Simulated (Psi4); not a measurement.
# C$_{3}$H$_{4}$F$_{2}$: single-point calculation

The run: single-point calculation of C$_{3}$H$_{4}$F$_{2}$. Method and program: r2SCAN/6-311+G**, RKS (Psi4 1.11).

The geometry comes from this level: PBE0-D4/def2-TZVP.

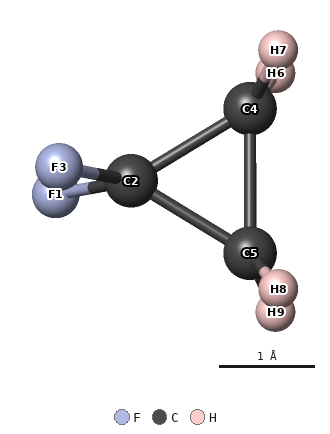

**Figure 1.** The structure as given in the input (ball-and-stick view, seen on its broad side; atoms are numbered from 1 in the order of the input). Bond lengths as drawn: C–C 1.47 to 1.54 Å, C–F 1.34 Å and C–H 1.08 Å.

### Input file (run.py)
```python
import psi4

psi4.set_memory(1600000000)
psi4.set_num_threads(1)
psi4.core.set_output_file('psi4.out', False)

m = psi4.geometry("""
0 1
F      1.653500    -0.826400     0.516900
C      0.571500    -0.513600    -0.214600
F      0.598200    -1.204400    -1.366000
C      0.068600     0.866300    -0.209800
C     -0.712600    -0.275800     0.457400
H      0.564000     1.577900     0.437800
H     -0.320000     1.261000    -1.139500
H     -1.609500    -0.624100    -0.038100
H     -0.725300    -0.307300     1.539100
symmetry c1
""")

options = {'basis': '6-311+G**', 'scf_type': 'df', 'guess': 'core'}
psi4.set_options(options)

e_tot, wfn = psi4.energy('r2scan', return_wfn=True)
print(f'total energy {e_tot:.8f} hartree = {e_tot * 27.211386:.5f} eV')
```

Run as:
```bash
python run.py
```

### Log
```
=> Loading Basis Set <=

    Name: 6-311+G**
    Role: ORBITAL
    Keyword: BASIS

         ---------------------------------------------------------
                                   SCF
                              RKS Reference
                        1 Threads,   1525 MiB Core
         ---------------------------------------------------------

  ==> Geometry <==

    Molecular point group: c1
    Full point group: C1

    Geometry (in Angstrom), charge = 0, multiplicity = 1:

       Center              X                  Y                   Z               Mass
    ------------   -----------------  -----------------  -----------------  -----------------
         F            1.143407603392    -0.368401818091     0.708241175067    18.998403162730
         C            0.061407603392    -0.055601818091    -0.023258824933    12.000000000000
         F            0.088107603392    -0.746401818091    -1.174658824933    18.998403162730
         C           -0.441492396608     1.324298181909    -0.018458824933    12.000000000000
         C           -1.222692396608     0.182198181909     0.648741175067    12.000000000000
         H            0.053907603392     2.035898181909     0.629141175067     1.007825032230
         H           -0.830092396608     1.718998181909    -0.948158824933     1.007825032230
         H           -2.119592396608    -0.166101818091     0.153241175067     1.007825032230
         H           -1.235392396608     0.150698181909     1.730441175067     1.007825032230

  Running in c1 symmetry.

  Rotational constants: A =      0.24204  B =      0.18717  C =      0.14234 [cm^-1]
  Rotational constants: A =   7256.14141  B =   5611.32475  C =   4267.12585 [MHz]
  Nuclear repulsion =  184.961283801161898

  Charge       = 0
  Multiplicity = 1
  Electrons    = 40
  Nalpha       = 20
  Nbeta        = 20

  ==> Algorithm <==

  SCF Algorithm Type is DF.
  DIIS enabled.
  MOM disabled.
  Fractional occupation disabled.
  Guess Type is CORE.
  Energy threshold   = 1.00e-06
  Density threshold  = 1.00e-06
  Integral threshold = 1.00e-12

  ==> Primary Basis <==

  Basis Set: 6-311+G**
    Blend: 6-311+G**
    Number of shells: 66
    Number of basis functions: 134
    Number of Cartesian functions: 139
    Spherical Harmonics?: true
    Max angular momentum: 2

  ==> DFT Potential <==

   => LibXC <=

    Version 7.1.2

   => Composite Functional: R2SCAN <=

    r2SCAN Meta-GGA XC Functional  (0.1021/acs.jpclett.0c02405)

    Deriv               =              1
    GGA                 =           TRUE
    Meta                =           TRUE

    Exchange Hybrid     =          FALSE
    MP2 Hybrid          =          FALSE

   => Exchange Functionals <=

    1.0000   XC_MGGA_X_R2SCAN

   => Correlation Functionals <=

    1.0000   XC_MGGA_C_R2SCAN

   => LibXC Density Thresholds  <==

    XC_MGGA_C_R2SCAN:  1.00E-15
    XC_MGGA_X_R2SCAN:  1.00E-11

   => Molecular Quadrature <=

    Radial Scheme          =       TREUTLER
    Pruning Scheme         =           NONE
    Nuclear Scheme         =       TREUTLER

    Blocking Scheme        =         OCTREE
    BS radius alpha        =              1
    Pruning alpha          =              1
    Radial Points          =             75
    Spherical Points       =            302
    Total Points           =         194714
    Total Blocks           =           1492
    Max Points             =            256
    Max Functions          =            134
    Weights Tolerance      =       1.00E-15

   => Loading Basis Set <=

    Name: (6-311+G** AUX)
    Role: JKFIT
    Keyword: DF_BASIS_SCF

  ==> Integral Setup <==

  DFHelper Memory: AOs need 0.092 GiB; user supplied 0.092 GiB.
  SCF_SUBTYPE=INCORE selected. In-core MEM_DF algorithm will be used.
  Using in-core AOs.

  ==> MemDFJK: Density-Fitted J/K Matrices <==

    J tasked:                   Yes
    K tasked:                    No
    wK tasked:                   No
    Memory [MiB]:                94
    Algorithm:                 Core
    Schwarz Cutoff:           1E-12
    Mask sparsity (%):       0.7129
    Fitting Condition:        1E-10

   => Auxiliary Basis Set <=

  Basis Set: (6-311+G** AUX)
    Blend: HEAVY-AUG-CC-PVTZ-JKFIT
    Number of shells: 190
    Number of basis functions: 640
    Number of Cartesian functions: 795
    Spherical Harmonics?: true
    Max angular momentum: 4

  Cached 50.0% of DFT collocation blocks in 0.767 [GiB].

  Minimum eigenvalue in the overlap matrix is 6.3233388535E-05.
  Reciprocal condition number of the overlap matrix is 6.4406974033E-06.
    Using symmetric orthogonalization.

  ==> Pre-Iterations <==

  SCF Guess: Core (One-Electron) Hamiltonian.

   -------------------------------------------------------
    Irrep   Nso     Nmo     Nalpha   Nbeta   Ndocc  Nsocc
   -------------------------------------------------------
     A        134     134      20      20      20       0
   -------------------------------------------------------
    Total     134     134      20      20      20       0
   -------------------------------------------------------

  ==> Iterations <==

                           Total Energy        Delta E     RMS |[F,P]|

   @DF-RKS iter   1:  -255.31475431442772   -2.55315e+02   1.14663e-01 ADIIS
   @DF-RKS iter   2:  -230.95929339997943    2.43555e+01   4.44413e-02 DIIS/ADIIS
   @DF-RKS iter   3:  -277.26771794045288   -4.63084e+01   5.42429e-02 DIIS/ADIIS
   @DF-RKS iter   4:  -310.24827602342958   -3.29806e+01   2.66235e-02 DIIS/ADIIS
   @DF-RKS iter   5:  -312.81784510730660   -2.56957e+00   1.89962e-02 DIIS/ADIIS
   @DF-RKS iter   6:  -316.08107018094989   -3.26323e+00   4.75911e-03 DIIS/ADIIS
   @DF-RKS iter   7:  -316.23588346110910   -1.54813e-01   3.03747e-03 DIIS/ADIIS
   @DF-RKS iter   8:  -316.31320529620240   -7.73218e-02   3.05949e-04 DIIS/ADIIS
   @DF-RKS iter   9:  -316.31363520657180   -4.29910e-04   1.58432e-04 DIIS/ADIIS
   @DF-RKS iter  10:  -316.31380548569246   -1.70279e-04   5.91938e-05 DIIS
   @DF-RKS iter  11:  -316.31382367442427   -1.81887e-05   1.82392e-05 DIIS
   @DF-RKS iter  12:  -316.31382586064638   -2.18622e-06   2.93168e-06 DIIS
   @DF-RKS iter  13:  -316.31382591944566   -5.87993e-08   2.77660e-07 DIIS
  Energy and wave function converged.

  ==> Post-Iterations <==

   Electrons on quadrature grid:
      Ntotal   =   40.0000022831 ; deviation = 2.283e-06

    Orbital Energies [Eh]
    ---------------------

    Doubly Occupied:

       1A    -24.502478     2A    -24.502471     3A    -10.203277
       4A    -10.059590     5A    -10.059464     6A     -1.228446
       7A     -1.170916     8A     -0.856259     9A     -0.609858
      10A     -0.603605    11A     -0.537903    12A     -0.508938
      13A     -0.459961    14A     -0.441834    15A     -0.412918
      16A     -0.395527    17A     -0.365542    18A     -0.357638
      19A     -0.308032    20A     -0.263935

    Virtual:

      21A      0.027882    22A      0.034840    23A      0.037995
      24A      0.052402    25A      0.079009    26A      0.082964
      27A      0.085549    28A      0.093262    29A      0.103113
      30A      0.118249    31A      0.128721    32A      0.138124
      33A      0.154174    34A      0.176093    35A      0.186928
      36A      0.211988    37A      0.230898    38A      0.239815
      39A      0.256212    40A      0.268799    41A      0.274374
      42A      0.295305    43A      0.312019    44A      0.327168
      45A      0.372676    46A      0.374152    47A      0.384555
      48A      0.405910    49A      0.420656    50A      0.450519
      51A      0.459169    52A      0.498603    53A      0.564603
      54A      0.585279    55A      0.596337    56A      0.612538
      57A      0.620128    58A      0.659717    59A      0.694805
      60A      0.699167    61A      0.718462    62A      0.733887
      63A      0.744885    64A      0.922341    65A      0.971390
      66A      1.163011    67A      1.214394    68A      1.231520
      69A      1.258700    70A      1.351777    71A      1.362257
      72A      1.420741    73A      1.444258    74A      1.451566
      75A      1.475749    76A      1.492069    77A      1.497072
      78A      1.507097    79A      1.511041    80A      1.615855
      81A      1.626269    82A      1.702680    83A      1.767273
      84A      1.791744    85A      1.801116    86A      1.876104
      87A      1.931083    88A      1.957317    89A      1.999438
      90A      2.005849    91A      2.071999    92A      2.160329
      93A      2.226753    94A      2.238809    95A      2.250579
      96A      2.257734    97A      2.528161    98A      2.599169
      99A      2.623906   100A      2.683071   101A      2.685798
     102A      2.733000   103A      2.782339   104A      2.898431
     105A      2.945690   106A      2.946326   107A      3.084433
     108A      3.291837   109A      3.463232   110A      3.700099
     111A      3.773028   112A      3.783581   113A      3.783883
     114A      3.821710   115A      3.870265   116A      3.887855
     117A      3.958508   118A      4.019651   119A      4.092986
     120A      4.224372   121A      4.478254   122A      4.893997
     123A      4.980374   124A      6.364374   125A      6.417924
     126A      6.426174   127A      6.436564   128A      6.731036
     129A      6.881529   130A     23.729187   131A     23.919344
     132A     23.980902   133A     66.896429   134A     66.907307

    Final Occupation by Irrep:
              A
    DOCC [    20 ]
    NA   [    20 ]
    NB   [    20 ]

  @DF-RKS Final Energy:  -316.31382591944566

   => Energetics <=

    Nuclear Repulsion Energy =            184.9612838011618976
    One-Electron Energy =                -801.8007492440663100
    Two-Electron Energy =                 339.1364033621376848
    DFT Exchange-Correlation Energy =     -38.6107638386789631
    Empirical Dispersion Energy =           0.0000000000000000
    VV10 Nonlocal Energy =                  0.0000000000000000
    Total Energy =                       -316.3138259194456623

Computation Completed

Properties will be evaluated at   0.000000,   0.000000,   0.000000 [a0]

Properties computed using the SCF density matrix

 Multipole Moments:

 ------------------------------------------------------------------------------------
     Multipole            Electronic (a.u.)      Nuclear  (a.u.)        Total (a.u.)
 ------------------------------------------------------------------------------------

 L = 1.  Multiply by 2.5417464519 to convert [e a0] to [Debye]
 Dipole X            :          4.3742278           -5.0346005           -0.6603728
 Dipole Y            :         -3.9595570            4.5573151            0.5977581
 Dipole Z            :         -1.6567178            1.9068225            0.2501047
 Magnitude           :                                                    0.9251807

 ------------------------------------------------------------------------------------

	total time  =         35 seconds =       0.58 minutes
```

### Standard output
```
total energy -316.31382592 hartree = -8607.33761 eV
```

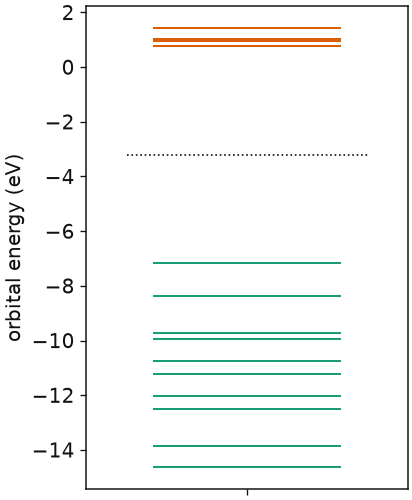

**Figure 2.** Orbital energies near the frontier; the dotted line parts filled from empty levels, and levels within 0.02 eV of each other stand side by side. Highest filled −7.18 eV, lowest empty 0.76 eV, 7.94 eV apart.

### Summary

| quantity | value |
| --- | --- |
| outcome | converged |
| total energy | −316.313826 hartree |
| basis functions | 134 |
| HOMO | −7.18 eV |
| LUMO | 0.76 eV |
| dipole moment | 2.35 D |
| hardware | 1 thread of Intel Xeon @ 2.90GHz (Ice Lake), 64 GiB of memory available, shared host |
| wall time | 38 s |
| peak memory | 1.1 GiB |
